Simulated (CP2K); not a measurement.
# CH6AlBO2 (SMILES B[O][AlH][O]C): GFN2-xTB

What is the vertical electron affinity of CH6AlBO2 at GFN2-xTB? 

The calculation is run with CP2K 2026.2.

2 further runs of the same task are left out: 1 that didn't finish, 1 set aside as unsound or not needed.

## Step 1: The structure to begin with

The species is CH6AlBO2 (11 atoms), meant as a singlet with charge 0. SMILES: `B[O][AlH][O]C`. Geometry: a GFN2-xTB relaxation, a rough one for these elements and not checked as a minimum. This is one conformer, not always the lowest.

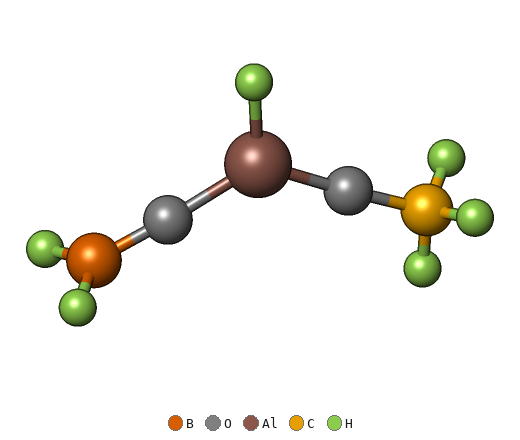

The structure, seen from a chosen angle (boron orange, oxygen grey, aluminium brown, carbon amber, hydrogen green).

## Step 2: A single-point energy at GFN2-xTB

The input, qs.inp:

```
&FORCE_EVAL
  METHOD QS
  &DFT
    &QS
      METHOD XTB
      EPS_DEFAULT 1.0E-10
      &XTB
        GFN_TYPE TBLITE
        &TBLITE
          METHOD GFN2
        &END TBLITE
        CHECK_ATOMIC_CHARGES F
      &END XTB
    &END QS
    &POISSON
      PERIODIC NONE
      POISSON_SOLVER ANALYTIC
    &END POISSON
    &SCF
      SCF_GUESS ATOMIC
      EPS_SCF 1.0E-07
      MAX_SCF 150
      ADDED_MOS 8
      &DIAGONALIZATION
        ALGORITHM STANDARD
      &END DIAGONALIZATION
      &MIXING
        METHOD DIRECT_P_MIXING
        ALPHA 0.4
      &END MIXING
      &SMEAR ON
        METHOD FERMI_DIRAC
        ELECTRONIC_TEMPERATURE [K] 300
      &END SMEAR
    &END SCF
    &PRINT
      &MOMENTS
        PERIODIC F
        REFERENCE COM
        MAX_MOMENT 1
      &END MOMENTS
      &MO ON
        ENERGIES T
        OCCUPATION_NUMBERS T
        NDIGITS 6
        &EACH
          QS_SCF 0
        &END EACH
        ADD_LAST NUMERIC
      &END MO
      &HIRSHFELD OFF
      &END HIRSHFELD
    &END PRINT
  &END DFT
  &SUBSYS
    &CELL
      ABC 16.8 16.3 17.4
      PERIODIC NONE
    &END CELL
    &COORD
      B      9.664085     9.624370    10.670730
      O      9.084835     8.612350    10.034050
      Al     8.384975     7.282080     9.308720
      O      7.669105     7.246300     7.831250
      C      7.047415     7.150220     6.581040
      H      9.032675    10.284300    11.417290
      H     10.805245     9.854150    10.485090
      H      8.436025     6.015700    10.105650
      H      7.113245     8.104280     6.053050
      H      5.994755     6.886160     6.708590
      H      7.535965     6.377560     5.982710
    &END COORD
  &END SUBSYS
&END FORCE_EVAL

&GLOBAL
  PROJECT qs
  RUN_TYPE ENERGY
  PRINT_LEVEL MEDIUM
&END GLOBAL
```

On the command line:

```console
$ OMP_NUM_THREADS=1 cp2k.psmp -i qs.inp -o qs.out
```

The log of the run:

```text
CP2K| version string:                                       CP2K version 2026.2
[...]
 GLOBAL| Method name                                                        CP2K
[...]
 GLOBAL| Run type                                                         ENERGY
[...]
                             - Atoms:                                         11
[...]
                             - Spherical basis functions:                     31
[...]
 Number of electrons:                                                         28
[...]
  *** SCF run converged in    16 steps ***
[...]
  Fermi energy:                                                -0.27155005708841
[...]
 TB_DIPOLE| Moment [Debye]         -0.68801089      -0.61127575      -1.10688464
 TB_DIPOLE| Derivative [a.u.]       0.00000000       0.00000000       0.00000000
[...]
 ENERGY| Total FORCE_EVAL ( QS ) energy [hartree]            -15.806934906518320
[...]
```

Run time: 0.46 s. Hardware: 1 thread of Arm Neoverse N1, shared host; peak memory 0.14 GiB.

## Step 3: The doublet anion at the same level

The input, molecule.inp:

```
&GLOBAL
  PROJECT molecule
  RUN_TYPE ENERGY
  PRINT_LEVEL MEDIUM
&END GLOBAL

&FORCE_EVAL
  METHOD Quickstep
  &DFT
    CHARGE -1
    MULTIPLICITY 2
    UKS T
    &QS
      METHOD XTB
      EPS_DEFAULT 1.0E-10
      &XTB
        GFN_TYPE TBLITE
        &TBLITE
          METHOD GFN2
        &END TBLITE
        CHECK_ATOMIC_CHARGES F
      &END XTB
    &END QS
    # no periodic images
    &POISSON
      PERIODIC NONE
      POISSON_SOLVER ANALYTIC
    &END POISSON
    &SCF
      SCF_GUESS ATOMIC
      EPS_SCF 1.0E-07
      MAX_SCF 150
      ADDED_MOS 4
      &DIAGONALIZATION
        ALGORITHM STANDARD
      &END DIAGONALIZATION
      &MIXING
        METHOD DIRECT_P_MIXING
        ALPHA 0.4
      &END MIXING
      &SMEAR ON
        METHOD FERMI_DIRAC
        ELECTRONIC_TEMPERATURE [K] 300
      &END SMEAR
    &END SCF
    # extra output
    &PRINT
      &MOMENTS
        PERIODIC F
        REFERENCE COM
        MAX_MOMENT 1
      &END MOMENTS
      &MO ON
        ENERGIES T
        OCCUPATION_NUMBERS T
        NDIGITS 6
        &EACH
          QS_SCF 0
        &END EACH
        ADD_LAST NUMERIC
      &END MO
      &HIRSHFELD OFF
      &END HIRSHFELD
    &END PRINT
  &END DFT
  &SUBSYS
    &CELL
      ABC 16.8 16.3 17.4
      PERIODIC NONE
    &END CELL
    &COORD
      B      9.664085     9.624370    10.670730
      O      9.084835     8.612350    10.034050
      Al     8.384975     7.282080     9.308720
      O      7.669105     7.246300     7.831250
      C      7.047415     7.150220     6.581040
      H      9.032675    10.284300    11.417290
      H     10.805245     9.854150    10.485090
      H      8.436025     6.015700    10.105650
      H      7.113245     8.104280     6.053050
      H      5.994755     6.886160     6.708590
      H      7.535965     6.377560     5.982710
    &END COORD
  &END SUBSYS
&END FORCE_EVAL
```

On the command line:

```console
$ OMP_NUM_THREADS=1 cp2k.psmp molecule.inp > molecule.out
```

The log of the run:

```text
CP2K| version string:                                       CP2K version 2026.2
[...]
 GLOBAL| Method name                                                        CP2K
[...]
 GLOBAL| Run type                                                         ENERGY
[...]
                             - Atoms:                                         11
[...]
                             - Spherical basis functions:                     31
[...]
 Number of electrons:                                                         15
[...]
  *** SCF run converged in    33 steps ***
[...]
  Fermi energy:                                                -0.02367242610852
[...]
 TB_DIPOLE| Moment [Debye]         -1.42282503       0.08410298      -3.00788116
 TB_DIPOLE| Derivative [a.u.]       0.00000000       0.00000000       0.00000000
[...]
 ENERGY| Total FORCE_EVAL ( QS ) energy [hartree]            -15.939322214381884
[...]
```

It took 0.59 s on 1 thread of Arm Neoverse N1, shared host; peak memory 0.14 GiB.

## Step 4: Outcome

Level: GFN2-xTB.

| quantity | value |
| --- | --- |
| singlet CH6AlBO2: total energy | -15.80693 Eh |
| singlet CH6AlBO2: dipole moment (from atomic charges alone) | 1.44 D |
| singlet CH6AlBO2: HOMO energy | -10.87 eV |
| singlet CH6AlBO2: LUMO energy | -6.49 eV |
| singlet CH6AlBO2: HOMO–LUMO gap | 4.38 eV |
| doublet anion: total energy | -15.93932 Eh |
| doublet anion: HOMO energy (highest over α and β) | -0.74 eV |
| doublet anion: LUMO energy (lowest over α and β) | -0.55 eV |
| vertical electron affinity (to the doublet anion) | 3.602 eV |

What this shows: At fixed nuclei the extra electron is bound by 3.60 eV (83 kcal/mol). A minimal valence basis can't be trusted even for the sign of an electron affinity. No empirical shift is applied, and without it xTB methods put this difference several eV too high. The dipole (singlet CH6AlBO2) comes from point charges on the atoms alone, without atomic dipoles, so it is partial.
